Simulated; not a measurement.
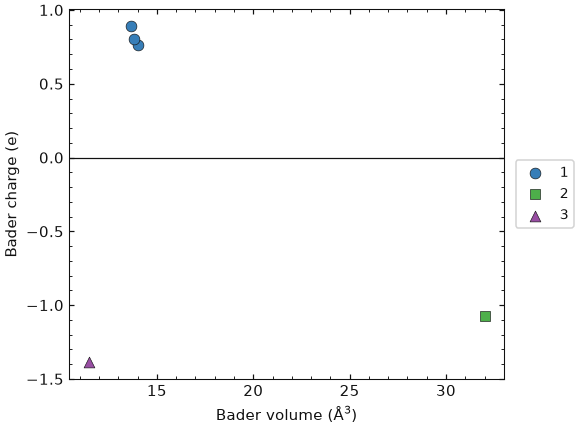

Bader charges of the atoms (positive: electrons lost), against the volumes of their basins.

System: Cr₃SbO, space group P1, 5 atoms in the cell.

Level of theory: DFT with r2SCAN, PAW plane waves, Ueff = 6.7 eV on Cr d, spin-polarised, 4×4×4 k mesh.

Q: Which number is which element?

A: 1 is Cr; 2 is Sb; 3 is O. The Bader charges are Cr from +0.76 to +0.89 e, Sb −1.07 e and O −1.39 e.

The structure was built from a prototype or by substitution, so it need not be a known phase. The atoms aren't at rest in this cell (largest force 2.4 eV/Å), so the relaxed material can differ. The cell is at 9 GPa in this functional.

Cost: the run behind this (5 atoms in its input) needed 2.7 min of wall time on one thread (processor not recorded). The program was a development build.
